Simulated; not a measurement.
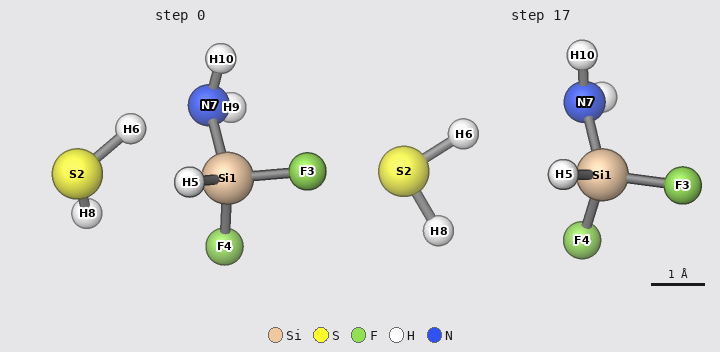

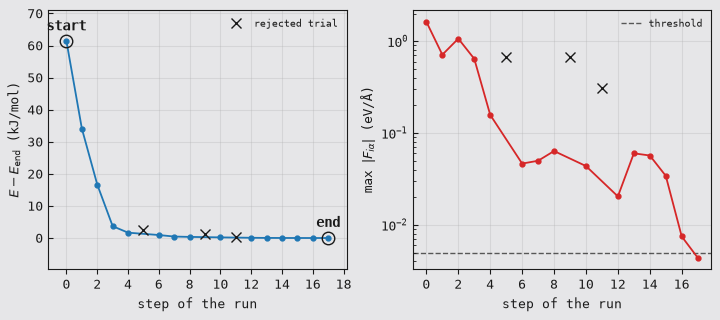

First and last geometry of a relaxation of SiNH$_{5}$SF$_{2}$ (started from a transition state, displaced along its imaginary mode), with the history of the run. A ball-and-stick model, seen at a tilt.

Level of theory: RKS PBE0-D4/def2-TZVP.

The input:
```yaml
crystal:
  periodic: [false, false, false]
  atoms:
    - {symbol: Si, position_ang: [-0.806195, -0.006710, -0.646771]}
    - {symbol: S, position_ang: [0.676215, 1.547617, 1.394984]}
    - {symbol: F, position_ang: [-1.598249, -0.970630, -1.623127]}
    - {symbol: F, position_ang: [0.050642, 0.914594, -1.619238]}
    - {symbol: H, position_ang: [-1.851474, 0.681693, 0.147227]}
    - {symbol: H, position_ang: [0.694066, 0.211282, 1.100923]}
    - {symbol: N, position_ang: [0.282876, -1.035863, 0.259685]}
    - {symbol: H, position_ang: [1.658198, 1.865599, 0.542228]}
    - {symbol: H, position_ang: [1.053171, -1.396495, -0.293698]}
    - {symbol: H, position_ang: [-0.159151, -1.811086, 0.737888]}
basis:
  gaussian: {orbitals: def2-TZVP}
hamiltonian: {xc: pbe0, dispersion: d4}
relax: {f_tol: 0.005, max_steps: 200}
```

Run as
```bash
dft run in.yaml --threads 8 --pin off --events-out ev --progress --plain --max-ram 19148MiB
```

Question: What do the curves and the structures tell?

Answer: It converged. S2 moves most after the best rigid fit: 0.83 Å. By element the largest moves are S 0.83 Å, H 0.59 Å, F 0.40 Å, N 0.33 Å, Si 0.29 Å. Some distances before and after: Si1–S2 2.963 → 4.010 Å, H6–N7 1.560 → 2.429 Å, Si1–N7 1.751 → 1.693 Å, S2–H6 1.368 → 1.346 Å. Among the angles between lasting bonds that change: F3–Si1–N7 105.8° → 114.5°, Si1–N7–H9 113.5° → 120.9°, H5–Si1–N7 115.7° → 110.8°. Over 14 accepted moves (17 points after the start) the energy falls by 61.3 kJ/mol. The largest force component goes from 1.6 to 0.0044 eV/Å. The line search rejected the trial steps at points 5, 9, 11 of the run, counted from 0.

```
step  E − E(0), kJ/mol  largest force component, eV/Å      note
   0              0.00                         1.6279          
   1            -27.20                         0.7128          
   2            -44.64                         1.0669          
   3            -57.60                         0.6432          
   4            -59.61                         0.1576          
   5            -58.64                         0.6736  rejected
   6            -60.35                         0.0465          
   7            -60.82                         0.0499          
   8            -60.93                         0.0637          
   9            -60.03                         0.6696  rejected
  10            -61.08                         0.0437          
  11            -61.05                         0.3062  rejected
  12            -61.21                         0.0204          
  13            -61.25                         0.0601          
  14            -61.26                         0.0569          
  15            -61.27                         0.0342          
  16            -61.28                         0.0075          
  17            -61.28                         0.0044
```

Run time: the PBE0-D4/def2-TZVP run behind this (10 atoms in its input) took 20 s of wall time on 8 threads of Intel Xeon 6975P-C. The host was shared, and the program was a development build.
